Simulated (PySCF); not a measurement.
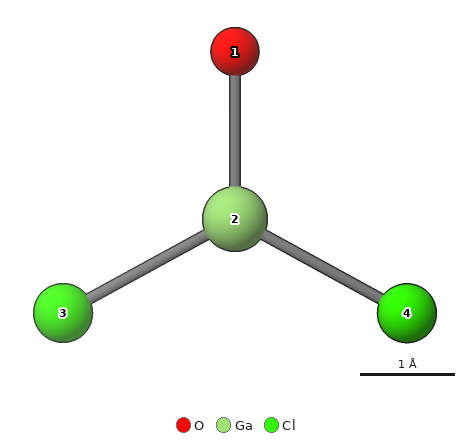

*The structure as given in the input (ball-and-stick view, seen at a tilt; atoms are numbered from 1 in the order of the input). Sticks mark near contacts.*

# GaCl₂O (charge +1): single-point calculation

The run: single-point calculation of GaCl₂O, charge +1. Method and program: PBE0/aug-cc-pVDZ, RKS (PySCF 2.14.0).

The geometry is that of the parent species in another charge or spin state. The geometry comes from this level: PBE0-D4/def2-TZVP.

## The input (calc.py)
```python
from pyscf import gto, dft

molecule = gto.M(
    atom='input.xyz',
    charge=1,
    max_memory=1860,
    spin=0,
    basis='aug-cc-pvdz',
    verbose=3,
)

ks = dft.RKS(molecule)
ks.xc = 'pbe0'
ks.conv_tol = 1e-10
ks.grids.level = 5
ks.kernel()
if not ks.converged:
    ks = ks.newton().run(ks.mo_coeff, ks.mo_occ)

e_final = ks.e_tot
print('E = %.10f Eh' % e_final)
```

## File input.xyz
```
4
Cl2GaO
O      0.746300     1.055700     1.312100
Ga     0.035800     0.016900     0.034200
Cl     0.760400    -1.952900    -0.180900
Cl    -1.486800     0.819800    -1.185700
```

Machine: 1 thread of AMD EPYC (Zen 3), 189 GiB of memory available, shared host.

Run as:
```bash
OMP_NUM_THREADS=1 python calc.py
```

## Log
```
converged SCF energy = -2919.40148996784
E = -2919.4014899678 Eh
```

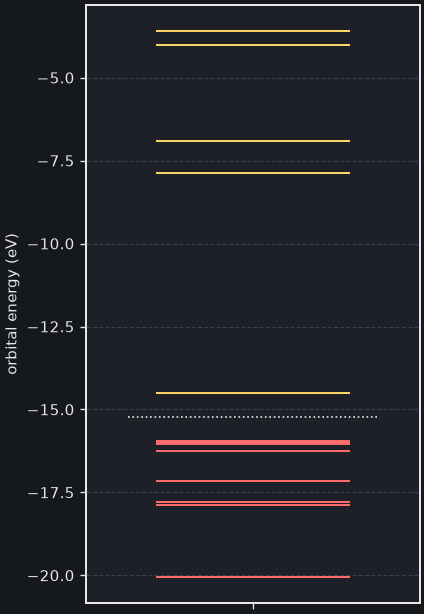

*Orbital energies near the frontier; the dotted line parts filled from empty levels, and levels within 0.02 eV of each other stand side by side.*

Highest filled −15.95 eV, lowest empty −14.50 eV, 1.45 eV apart.

## Key numbers

```tsv
quantity	value
outcome	converged
total energy	−2919.401490 hartree
basis functions	113
HOMO	−15.95 eV
LUMO	−14.50 eV
wall time	56 s
peak memory	0.62 GiB
```

## Remarks

Further notes kept with the run: dipole of an ion depends on the origin.
